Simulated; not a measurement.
**[SiH3O4]− (SMILES [O-][Si](O)(O)O): wB97X/6-31G(d) (spherical functions)**

What is the energy change on altering one bond length of [SiH3O4]− at wB97X/6-31G* (spherical functions)? 

The results are computed with an electronic-structure code.

13 further runs of the same task are left out: 10 that didn't finish, 3 set aside as unsound or not needed. Runs told in other sessions of the task aren't counted.

### 1 Starting point

The species is [SiH3O4]− (8 atoms), meant as a singlet with charge -1. As SMILES, `[O-][Si](O)(O)O`. The coordinates come from a PBE0-D4/def2-TZVPD relaxation. This is one conformer, not always the lowest.

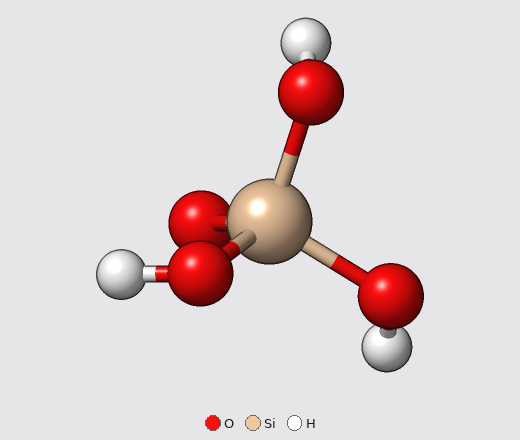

The structure, seen from a chosen angle (oxygen red, silicon light orange, hydrogen white).

### 2 A single-point energy at wB97X/6-31G(d) (spherical functions)

Input file input.yaml:

```yaml
basis:
  gaussian:
    orbitals: 6-31G_st_-spherical.json
crystal:
  periodic: [false, false, false]
  atoms:
    - {symbol: O, position_ang: [-1.413500, 0.197800, 0.825000]}
    - {symbol: Si, position_ang: [-0.078000, 0.010900, 0.045600]}
    - {symbol: O, position_ang: [1.319300, 0.127500, 0.978800]}
    - {symbol: O, position_ang: [0.191900, 1.122100, -1.191000]}
    - {symbol: O, position_ang: [0.099000, -1.475100, -0.727300]}
    - {symbol: H, position_ang: [1.074100, 0.563800, 1.796600]}
    - {symbol: H, position_ang: [-0.653700, 1.525800, -1.393900]}
    - {symbol: H, position_ang: [-0.539100, -2.072800, -0.333900]}
total_charge: -1
hamiltonian:
  xc: {name: wB97X}
accuracy: high
output:
  orbitals: {seedname: orbitals}
```

The basis set 6-31G* is read from a file made from the Basis Set Exchange's data (not shown).

The run is started by

```bash
$ dft run input.yaml --threads 1 --pin off --max-ram 2610MiB --events-out events.jsonl --progress --plain --runs-dir runs
```

Log:

```text
Warning: RAYON_NUM_THREADS=1 ignored (pool sized by the plan → 1); use --threads N
Functional definition: wB97X
  name "wB97X"
  parameter omega = 0.3/bohr
  parameter cx = 0.157706
  parameter cx1 = 0.726479
  parameter cx2 = 1.04760
  parameter cx3 = -5.70635
  parameter cx4 = 13.2794
  parameter css1 = -4.33879
  parameter css2 = 18.2308
  parameter css3 = -31.7430
  parameter css4 = 17.2901
  parameter cos1 = 2.37031
  parameter cos2 = -11.3995
  parameter cos3 = 6.58405
  parameter cos4 = -3.78132
  exchange = spin_sum(e_x_unif_sr(omega)*poly(b97_u_x, 1 - cx, cx1, cx2, cx3, cx4)) + cx*exact_x_sr(omega)
      + exact_x_lr(omega)
  correlation = spin_sum(e_c_pw_same_spin*poly(b97_u_same, 1, css1, css2, css3, css4))
      + integral(e_c_pw_opposite_spin*poly(b97_u_opposite, 1, cos1, cos2, cos3, cos4))
1756 factors; integrals over basis functions are off by at most 3.6e-9 eV
341 factors; integrals over basis functions are off by at most 1.9e-9 eV
mean field evaluation 1: about -16110.5198 eV, gradient 5.8e1 eV
mean field evaluation 2: about -16110.2986 eV, gradient 6.1e1 eV
mean field evaluation 4: about -16116.5767 eV, gradient 2.7e0 eV
mean field evaluation 8: about -16116.7624 eV, gradient 1.0e-1 eV
mean field evaluation 16: about -16116.7625 eV, gradient 4.7e-5 eV
mean field -16116.76245029 eV, -592.2800957144 hartree, gradient 7.4e-8 eV, S^2 0.000000; 0 other end points of the search recorded, 0 dependent functions left out
reference -16116.76244728 eV, -592.2800956035 hartree; 25, 25 occupied and 55, 55 virtual orbitals, 1756 factors
Total energy: -16116.76244728 eV, -592.2800956035 hartree
```

It took 25 s on 1 thread of Arm Neoverse V2, shared host; peak memory 0.47 GiB.

### 3 The distorted shape, same level

Input file job.yaml:

```yaml
crystal:
  periodic: [false, false, false]
  atoms:
    - {symbol: O, position_ang: [-1.623130, 0.180307, 0.684997]}
    - {symbol: Si, position_ang: [-0.287630, -0.006593, -0.094403]}
    - {symbol: O, position_ang: [1.319300, 0.127500, 0.978800]}
    - {symbol: O, position_ang: [-0.017730, 1.104607, -1.331003]}
    - {symbol: O, position_ang: [-0.110630, -1.492593, -0.867303]}
    - {symbol: H, position_ang: [1.074100, 0.563800, 1.796600]}
    - {symbol: H, position_ang: [-0.863330, 1.508307, -1.533903]}
    - {symbol: H, position_ang: [-0.748730, -2.090293, -0.473903]}
basis:
  gaussian: {orbitals: 6-31G_st_-spherical.json}
total_charge: -1
hamiltonian: {xc: {name: wB97X}}
accuracy: high
output: {orbitals: {seedname: orbitals}}
```

The basis set 6-31G* is read from a file made from the Basis Set Exchange's data (not shown).

The run is started by

```bash
$ dft run job.yaml --threads 1 --pin off --max-ram 2610MiB --events-out events.jsonl --progress --plain --runs-dir runs
```

Log:

```text
Warning: RAYON_NUM_THREADS=1 ignored (pool sized by the plan → 1); use --threads N
[... 17 set-up lines as earlier in the session ...]
      + exact_x_lr(omega)
[... 1 set-up line as earlier in the session ...]
      + integral(e_c_pw_opposite_spin*poly(b97_u_opposite, 1, cos1, cos2, cos3, cos4))
1747 factors; integrals over basis functions are off by at most 3.4e-9 eV
347 factors; integrals over basis functions are off by at most 1.7e-9 eV
mean field evaluation 1: about -16109.9761 eV, gradient 5.8e1 eV
mean field evaluation 2: about -16109.5026 eV, gradient 6.2e1 eV
mean field evaluation 4: about -16116.0850 eV, gradient 2.8e0 eV
mean field evaluation 8: about -16116.2677 eV, gradient 1.4e-1 eV
mean field evaluation 16: about -16116.2678 eV, gradient 1.9e-4 eV
mean field -16116.26781327 eV, -592.2619181390 hartree, gradient 3.5e-8 eV, S^2 0.000000; 0 other end points of the search recorded, 0 dependent functions left out
reference -16116.26781028 eV, -592.2619180290 hartree; 25, 25 occupied and 55, 55 virtual orbitals, 1747 factors
Total energy: -16116.26781028 eV, -592.2619180290 hartree
```

Wall time 27 s (1 thread of Arm Neoverse V2, shared host); peak memory 0.47 GiB.

### 4 What came out

At wB97X/6-31G* (spherical functions):

| quantity | value |
| --- | --- |
| first shape: total energy | -592.28010 Eh |
| first shape: HOMO energy | -3.50 eV |
| first shape: LUMO energy | 8.90 eV |
| first shape: HOMO–LUMO gap (to an unbound level, set by the basis) | 12.40 eV |
| distorted shape: total energy | -592.26192 Eh |
| distorted shape: HOMO energy | -3.80 eV |
| distorted shape: LUMO energy | 8.56 eV |
| distorted shape: HOMO–LUMO gap (to an unbound level, set by the basis) | 12.36 eV |
| energy change with the Si2–O3 bond stretched from 1.684 to 1.937 Å | 0.495 eV |

With the Si2–O3 bond stretched from 1.684 to 1.937 Å the energy rises by 0.49 eV (11.4 kcal/mol). The first shape isn't relaxed at this level, so the change isn't measured from a minimum.
